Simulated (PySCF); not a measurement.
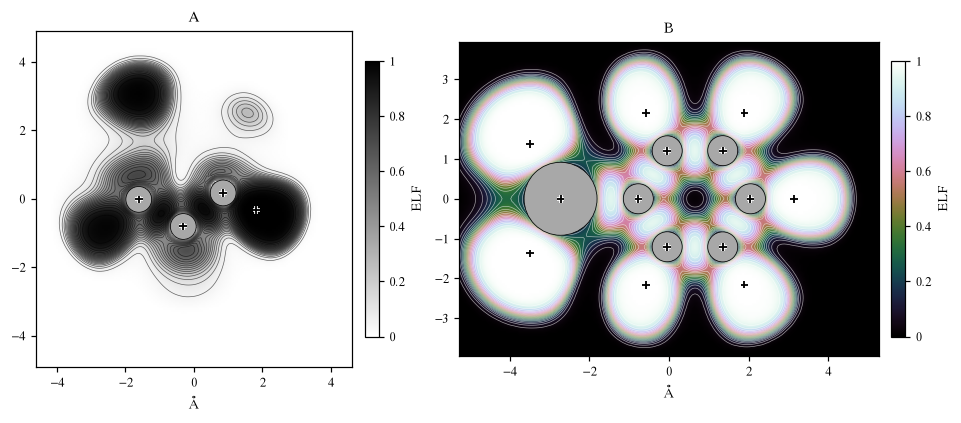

The electron localisation function of 2 systems, each on a plane through atoms (crosses mark nuclei in the plane; grey discs cover the cores).

Method: CAM-B3LYP/def2-SVPD, SCF density, gas phase in PySCF 2.14.0.

System 1: C₆H₇Ga (GaH2Ph), the molecular plane. Geometry: PBE0-D3(BJ)/def2-SVP.

```xyz
14

Ga    1.3986    2.3290   -0.0081
H     2.2921    2.6919    1.2338
H     1.2888    3.2804   -1.2552
C     0.3965    0.6527   -0.0016
C     0.4642   -0.2287    1.0920
C    -0.2542   -1.4231    1.1021
C    -1.0578   -1.7592    0.0125
C    -1.1411   -0.9011   -1.0841
C    -0.4203    0.2919   -1.0881
H     1.0905    0.0219    1.9540
H    -0.1887   -2.0952    1.9616
H    -1.6224   -2.6952    0.0180
H    -1.7704   -1.1644   -1.9380
H    -0.4953    0.9552   -1.9557
```

System 2: C₄H₈F₂Si, the plane of atoms C3, C2 and H8. Geometry: GFN2-xTB.

```xyz
15

F    -0.4811   -0.0338    2.0490
C    -0.9950    0.1952    0.7858
C    -0.7833   -1.0410   -0.0786
C     0.7176   -1.1923   -0.3510
Si    1.3603    0.5865   -0.5912
C    -0.2268    1.3683    0.1776
F    -1.0151    1.9379   -0.8117
H    -2.0571    0.4332    0.9224
H    -1.3252   -0.8860   -1.0126
H    -1.1932   -1.9213    0.4187
H     0.8863   -1.8540   -1.1982
H     1.1946   -1.6534    0.5147
H     2.5384    0.9103    0.2099
H     1.4538    1.0102   -1.9858
H    -0.0788    2.1479    0.9292
```

Which map belongs to which system?

Answer. Panel A is system 2, C₄H₈F₂Si: the plane holds C and H. C–C (1.52 Å): the ELF peaks at about 0.95 between the atoms, as expected for localised, covalent bonding. Panel B is system 1, C₆H₇Ga: the plane holds Ga, H and C. C–C (1.39 Å): the ELF peaks at about 0.95 between the atoms, as expected for a covalent bond.

Time and hardware: of two timed runs behind this (TDDFT CAM-B3LYP/def2-SVPD; inputs of 14 to 15 atoms), the shorter took 98 s of wall time and the longer 2 min, on one thread of Arm Neoverse N1. The hosts were shared with other jobs, which can slow a run.
